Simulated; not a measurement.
# Ni: a changed input and its effect

System: Ni (Im-3m, 1 atom in the cell).
Method of run 1: DFT PBE, scalar-relativistic, plane waves, PAW, spin-polarised.

The structure was built on a prototype by a generator; it need not be a known phase. Text and figures count atoms from 1; the logs count them from 0 in places.

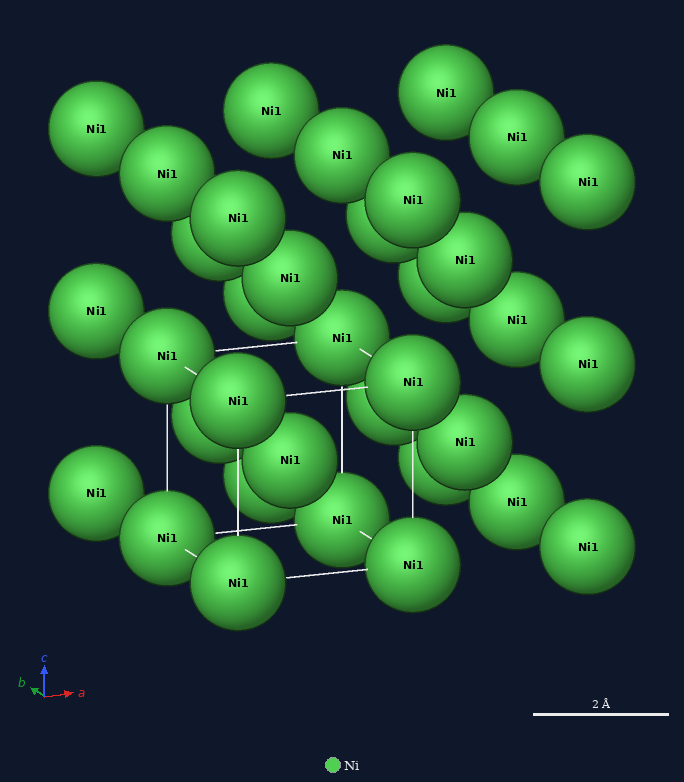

The structure (spheres-only view of the cell 2 times as large as that of the calculation, set on its symmetry axes, repeated 2 × 2 × 2, seen slightly off an axis; atoms are numbered from 1 in the order of the input).

### Input, run 1
```yaml
crystal:
  lattice:
    - [-1.4027227103, 1.4027227103, 1.4027227103]
    - [1.4027227103, -1.4027227103, 1.4027227103]
    - [1.4027227103, 1.4027227103, -1.4027227103]
  atoms:
    - { symbol: Ni, position: [0.0, 0.0, 0.0], spin: 0.69 }
basis:
  ecutwfc: 600
  ecutrho_ratio: 5
kpoints:
  mp_grid: { grid: [10, 10, 10] }
hamiltonian:
  xc: pbe
scf:
  occupations: { method: gaussian, width: 0.05 }
output:
  forces: true
  stress: true
  eigenvalues: true
  populations: true
magnetization:
  spin_polarized: true
```

Hardware: 4 threads of an Arm (aarch64) CPU, shared host.

### Output, shortened to warnings, some set-up lines, iterations and results (run 1)
```
Basis set: ecut = 600 eV, 369 PW (Γ), exchange–correlation on 48×48×48 points (8 copies of the dense FFT grid, shifted against one another)
Symmetry: 48 space group operations
k-points: 47 of 1000
Initial density: superposition of atomic densities (chi_scale 0.1, normalization cell)
[...]
SCF iter   1: F=—  HF=-5838.799156 eV  |F-HF|=—  |Δ(HF+E_count)|=         —  Δρ=8.17e-2 (↑1.11e-2 ↓8.17e-2)  dr2=5.20e-1  dr2_m=1.54e-1  M=0.822 μB ∫|m|=0.861 μB  β_m=0.30  …
SCF iter   2: F=—  HF=-5838.743415 eV  |F-HF|=—  |Δ(HF+E_count)|=   5.57e-2  Δρ=4.87e-2 (↑4.87e-2 ↓2.24e-2)  dr2=2.46e-1  dr2_m=2.35e-2  M=0.727 μB ∫|m|=0.772 μB  β_m=0.26  …
SCF iter   3: F=—  HF=-5838.964894 eV  |F-HF|=—  |Δ(HF+E_count)|=   2.21e-1  Δρ=2.43e-2 (↑2.43e-2 ↓9.50e-3)  dr2=2.71e-2  dr2_m=1.73e-2  M=0.727 μB ∫|m|=0.774 μB  β_m=0.57  …
SCF iter   4: F=—  HF=-5839.524428 eV  |F-HF|=—  |Δ(HF+E_count)|=   5.60e-1  Δρ=2.13e-2 (↑1.64e-2 ↓2.13e-2)  dr2=8.93e-2  dr2_m=1.64e-3  M=0.669 μB ∫|m|=0.729 μB  β_m=0.68  …
SCF iter   5: F=—  HF=-5839.617684 eV  |F-HF|=—  |Δ(HF+E_count)|=   9.33e-2  Δρ=8.21e-3 (↑6.49e-3 ↓8.21e-3)  dr2=2.24e-4  dr2_m=5.44e-3  M=0.623 μB ∫|m|=0.692 μB  β_m=0.57  …
SCF iter   6: F=—  HF=-5839.617615 eV  |F-HF|=—  |Δ(HF+E_count)|=   6.89e-5  Δρ=8.40e-3 (↑3.07e-3 ↓8.40e-3)  dr2=2.16e-3  dr2_m=3.21e-3  M=0.619 μB ∫|m|=0.688 μB  β_m=0.59  …
SCF iter   7: F=—  HF=-5839.619743 eV  |F-HF|=—  |Δ(HF+E_count)|=   2.13e-3  Δρ=1.72e-3 (↑5.47e-4 ↓1.72e-3)  dr2=3.05e-4  dr2_m=4.59e-5  M=0.610 μB ∫|m|=0.678 μB  β_m=0.72  …
SCF iter   8: F=—  HF=-5839.620191 eV  |F-HF|=—  |Δ(HF+E_count)|=   4.48e-4  Δρ=1.31e-4 (↑6.60e-5 ↓1.31e-4)  dr2=2.43e-6  dr2_m=2.01e-7  M=0.607 μB ∫|m|=0.676 μB  β_m=0.84  …
SCF iter   9: F=—  HF=-5839.620198 eV  |F-HF|=—  |Δ(HF+E_count)|=   6.52e-6  Δρ=1.63e-4 (↑4.34e-5 ↓1.63e-4)  dr2=2.77e-6  dr2_m=4.01e-7  M=0.606 μB ∫|m|=0.675 μB  β_m=0.84  …
SCF iter  10: F=—  HF=-5839.620198 eV  |F-HF|=—  |Δ(HF+E_count)|=   7.54e-7  Δρ=1.38e-5 (↑1.38e-5 ↓1.38e-5)  dr2=4.39e-10  dr2_m=1.91e-8  M=0.606 μB ∫|m|=0.675 μB  β_m=0.92  …
SCF iter  11: F=-5839.620198 eV  HF=-5839.620198 eV  |F-HF|=1.07e-10  |Δ(HF+E_count)|=   2.62e-9  Δρ=1.11e-6 (↑1.11e-6 ↓5.84e-7)  dr2=5.48e-11  dr2_m=3.26e-11  M=0.606 μB …
SCF 1 converged in 11 iterations: F = -5839.620198 eV  dr2 = 5.48e-11
SCF converged after 11 iterations
Magnetization: 0.6063 μB (9.3031 up, 8.6969 down)
Absolute magnetization: 0.6756 μB (∫|ρ↑−ρ↓|, with the PAW one-centre terms)
Spin contamination: 0.0054 ħ² per cell (⟨S²⟩ above its minimum at these occupations)
Per-site moments (μB) at R_I (Å): [(0.6380302897827002, 1.0022046388077568)]
Free energy (F): -5839.620198 eV
Harris-Foulkes:  -5839.620198 eV  (|F-HF|=1.07e-10)
Internal energy: -5839.617477 eV  (E = F + TS)
E sigma→0 (E₀):  -5839.618838 eV
Entropy (-TS):   -0.002721 eV (-2.721 meV/atom)
Fermi energy:    17.735014 eV
--- Per-component energies (eV) ---
  E_band       = -288.377667
  E_kinetic    = 282.113030
  E_local      = -3463.783699  (includes V_loc(G=0)·N_el)
  E_nonlocal   = 637.377032
  E_hartree    = 1446.365319
  E_xc         = -84.557313
  E_vxc        = -109.021297  (∫ρ·V_xc dr)
  E_paw        = -1631.090234  (= ΣΔE_a)
  E_vpaw       = -527.793924  (= ΣTr[D̂ρ^β])
  E_aug_tail   = 0.000070  (compensation charges beyond the density's cutoff)
  E_ewald      = -3026.041683
  E_smearing   = -0.002721  (= −TS)
  E_closure    = 0.000000  (closes the sum)
  Σ components = -5839.620198   (vs F -5839.620198, Δ=0.00e0)
--- Forces (eV/Å), atoms counted from 1 ---
  atom   1  Ni    -0.00000000    -0.00000000    -0.00000000
  max |Σ_I F_I| component: 2.95e-33 eV/Å
--- Stress (GPa, compression-positive) ---
       -0.519089      -0.000000      -0.000000
        0.000000      -0.519089      -0.000000
        0.000000      -0.000000      -0.519089
  P = ⅓ Tr σ = -0.5191 GPa (-5.191 kbar)
--- Löwdin populations: 1 site ---
  site symbol       q [e]    m [muB]
     0     Ni     17.7825     0.6310
  spilling = 0.012086 (of n_electrons = 18.000000)
```

The input of run 2 differs as follows (lines with − go, lines with + come):
```diff
-    - [-1.4027227103, 1.4027227103, 1.4027227103]
-    - [1.4027227103, -1.4027227103, 1.4027227103]
-    - [1.4027227103, 1.4027227103, -1.4027227103]
+    - [-1.3969149756, 1.3969149756, 1.3969149756]
+    - [1.3969149756, -1.3969149756, 1.3969149756]
+    - [1.3969149756, 1.3969149756, -1.3969149756]
-    - { symbol: Ni, position: [0.0, 0.0, 0.0], spin: 0.69 }
+    - { symbol: Ni, position: [0.0, 0.0, 0.0], spin: 0.8 }
```

Predict how the results change.

With the same functional and potentials, run 2 lies 0.6 meV per atom higher. The pressure goes from −0.52 to 1.88 GPa. The volume per atom goes from 11.04 to 10.90 Å³. The SCF takes 13 iterations against 11.

### Output, shortened to warnings, some set-up lines, iterations and results (run 2)
```
Basis set: ecut = 600 eV, 369 PW (Γ), exchange–correlation on 48×48×48 points (8 copies of the dense FFT grid, shifted against one another)
Symmetry: 48 space group operations
k-points: 47 of 1000
Initial density: superposition of atomic densities (chi_scale 0.1, normalization cell)
[...]
SCF iter   1: F=—  HF=-5838.783443 eV  |F-HF|=—  |Δ(HF+E_count)|=         —  Δρ=6.89e-2 (↑2.21e-2 ↓6.89e-2)  dr2=5.56e-1  dr2_m=5.76e-2  M=0.822 μB ∫|m|=0.861 μB  β_m=0.30  …
SCF iter   2: F=—  HF=-5838.724166 eV  |F-HF|=—  |Δ(HF+E_count)|=   5.93e-2  Δρ=3.93e-2 (↑3.93e-2 ↓3.26e-2)  dr2=2.51e-1  dr2_m=5.14e-3  M=0.727 μB ∫|m|=0.771 μB  β_m=0.25  …
SCF iter   3: F=—  HF=-5838.911424 eV  |F-HF|=—  |Δ(HF+E_count)|=   1.87e-1  Δρ=1.71e-2 (↑1.71e-2 ↓1.31e-2)  dr2=3.00e-2  dr2_m=4.01e-3  M=0.727 μB ∫|m|=0.774 μB  β_m=0.61  …
SCF iter   4: F=—  HF=-5839.500236 eV  |F-HF|=—  |Δ(HF+E_count)|=   5.89e-1  Δρ=2.66e-2 (↑1.83e-2 ↓2.66e-2)  dr2=1.22e-1  dr2_m=3.24e-3  M=0.672 μB ∫|m|=0.729 μB  β_m=0.35  …
SCF iter   5: F=—  HF=-5839.380329 eV  |F-HF|=—  |Δ(HF+E_count)|=   1.20e-1  Δρ=7.17e-3 (↑3.95e-3 ↓7.17e-3)  dr2=1.45e-3  dr2_m=1.39e-3  M=0.694 μB ∫|m|=0.749 μB  β_m=0.55  …
SCF iter   6: F=—  HF=-5839.619592 eV  |F-HF|=—  |Δ(HF+E_count)|=   2.39e-1  Δρ=1.03e-2 (↑7.13e-3 ↓1.03e-2)  dr2=7.66e-4  dr2_m=7.55e-3  M=0.609 μB ∫|m|=0.678 μB  β_m=0.55  …
SCF iter   7: F=-5839.613494 eV  HF=-5839.613761 eV  |F-HF|=2.67e-4  |Δ(HF+E_count)|=   5.83e-3  Δρ=1.08e-2 (↑3.46e-3 ↓1.08e-2)  dr2=3.78e-3  dr2_m=4.97e-3  M=0.586 μB …
SCF iter   8: F=-5839.616387 eV  HF=-5839.608392 eV  |F-HF|=8.00e-3  |Δ(HF+E_count)|=   5.37e-3  Δρ=5.59e-3 (↑4.04e-3 ↓5.59e-3)  dr2=5.71e-3  dr2_m=1.34e-4  M=0.579 μB …
SCF iter   9: F=-5839.617110 eV  HF=-5839.617416 eV  |F-HF|=3.06e-4  |Δ(HF+E_count)|=   9.02e-3  Δρ=5.55e-3 (↑3.12e-3 ↓5.55e-3)  dr2=4.73e-3  dr2_m=1.85e-4  M=0.588 μB …
SCF iter  10: F=-5839.619627 eV  HF=-5839.619632 eV  |F-HF|=5.01e-6  |Δ(HF+E_count)|=   2.22e-3  Δρ=3.05e-4 (↑1.32e-4 ↓3.05e-4)  dr2=4.26e-6  dr2_m=4.08e-6  M=0.597 μB …
SCF iter  11: F=-5839.619630 eV  HF=-5839.619630 eV  |F-HF|=2.81e-7  |Δ(HF+E_count)|=   1.98e-6  Δρ=7.70e-5 (↑1.93e-5 ↓7.70e-5)  dr2=3.67e-7  dr2_m=1.83e-7  M=0.597 μB …
SCF iter  12: F=-5839.619630 eV  HF=-5839.619630 eV  |F-HF|=6.08e-8  |Δ(HF+E_count)|=   3.16e-8  Δρ=3.14e-5 (↑7.22e-6 ↓3.14e-5)  dr2=9.21e-8  dr2_m=1.72e-8  M=0.597 μB …
SCF iter  13: F=-5839.619630 eV  HF=-5839.619630 eV  |F-HF|=2.52e-9  |Δ(HF+E_count)|=   6.82e-9  Δρ=4.54e-6 (↑2.65e-6 ↓4.54e-6)  dr2=3.31e-9  dr2_m=1.07e-10  M=0.597 μB …
SCF 1 converged in 13 iterations: F = -5839.619630 eV  dr2 = 3.31e-9
at 1 of the mixer's solves, the last at iteration 6, it left a direction of its history that read negative out of its fit and stepped the other way along it
SCF converged after 13 iterations
Magnetization: 0.5971 μB (9.2985 up, 8.7015 down)
Absolute magnetization: 0.6649 μB (∫|ρ↑−ρ↓|, with the PAW one-centre terms)
Spin contamination: 0.0053 ħ² per cell (⟨S²⟩ above its minimum at these occupations)
Per-site moments (μB) at R_I (Å): [(0.6281664322724444, 0.9980551810321285)]
Free energy (F): -5839.619630 eV
Harris-Foulkes:  -5839.619630 eV  (|F-HF|=2.52e-9)
Internal energy: -5839.616828 eV  (E = F + TS)
E sigma→0 (E₀):  -5839.618229 eV
Entropy (-TS):   -0.002802 eV (-2.802 meV/atom)
Fermi energy:    18.013059 eV
--- Per-component energies (eV) ---
  E_band       = -283.769806
  E_kinetic    = 282.358302
  E_local      = -3443.297563  (includes V_loc(G=0)·N_el)
  E_nonlocal   = 637.273477
  E_hartree    = 1438.340281
  E_xc         = -84.682032
  E_vxc        = -109.191121  (∫ρ·V_xc dr)
  E_paw        = -1630.986780  (= ΣΔE_a)
  E_vpaw       = -527.597952  (= ΣTr[D̂ρ^β])
  E_aug_tail   = 0.000069  (compensation charges beyond the density's cutoff)
  E_ewald      = -3038.622582
  E_smearing   = -0.002802  (= −TS)
  E_closure    = -0.000000  (closes the sum)
  Σ components = -5839.619630   (vs F -5839.619630, Δ=0.00e0)
--- Forces (eV/Å), atoms counted from 1 ---
  atom   1  Ni    -0.00000000     0.00000000    -0.00000000
  max |Σ_I F_I| component: 1.48e-31 eV/Å
--- Stress (GPa, compression-positive) ---
        1.878684       0.000000      -0.000000
        0.000000       1.878684       0.000000
        0.000000       0.000000       1.878684
  P = ⅓ Tr σ = 1.8787 GPa (18.787 kbar)
--- Löwdin populations: 1 site ---
  site symbol       q [e]    m [muB]
     0     Ni     17.7825     0.6212
  spilling = 0.012083 (of n_electrons = 18.000000)
```

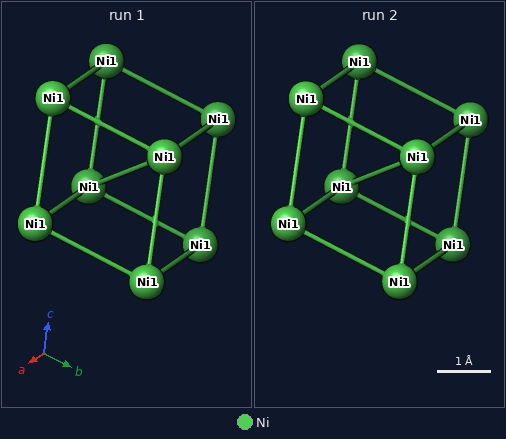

The two input geometries at one scale (ball-and-stick view of the cell of the calculation, seen slightly off an axis). The atoms keep their places relative to the cell (all moves are under 0.005 Å). The volume changes by −1.2 %, with a = b = c 2.430 → 2.420 Å (−0.4 %). Among the contacts that change: Ni1–Ni1 2.430 → 2.420 Å.

### The two runs side by side

| quantity | run 1 | run 2 |
| --- | --- | --- |
| outcome | converged | converged |
| free energy per atom (eV) | −5839.6202 | −5839.6196 |
| energy per atom, smearing taken to zero (eV) | −5839.6188 | −5839.6182 |
| gap on the mesh (eV) | 0.00 | 0.00 |
| net moment of the cell (μB) | 0.61 | 0.60 |
| absolute moment of the cell (μB) | 0.68 | 0.66 |
| pressure (GPa) | −0.52 | 1.88 |
| volume per atom (Å³) | 11.04 | 10.90 |
| largest force (eV/Å) | 0.000 | 0.000 |
| SCF iterations | 11 | 13 |
| irreducible k-points | 47 | 47 |
| plane waves at Γ | 369 | 369 |
| wall time (shared host) | 0.94 s | 1.2 s |
